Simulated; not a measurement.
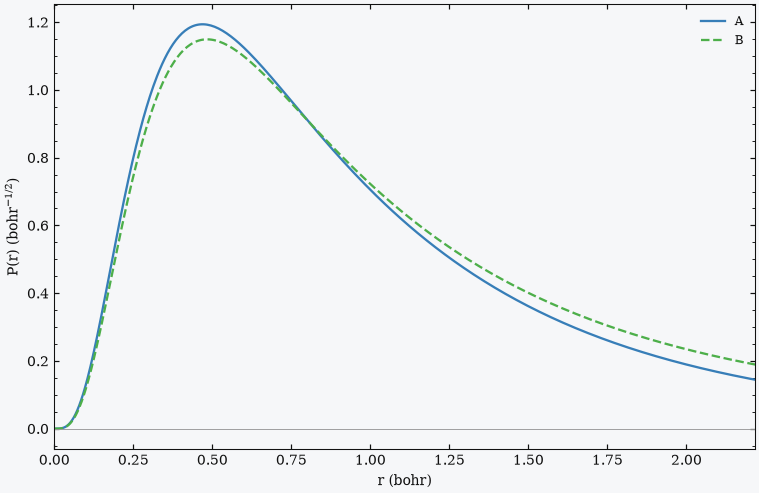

Two nuclei with the same 70 electrons, [Xe] 4f14 6s2, were computed: Lu⁺; Yb. Computed with the in-house radial solver: scalar-relativistic Kohn-Sham, PBE, spin-polarised, spherical densities, finite nucleus.

The plot shows P(r) = r R(r) of the 4f down orbital in both runs (large components where relativistic).

Q: Assign A and B.

Answer: A is Lu⁺ (⟨r⟩ = 0.721 bohr, eigenvalue −18.5 eV); B is Yb (⟨r⟩ = 0.791 bohr, eigenvalue −3.02 eV). The larger nuclear charge pulls the orbital in.

Time and hardware: of two timed runs behind this, the shorter took 6.1 s of wall time and the longer 11 s, on one thread (processor not recorded).
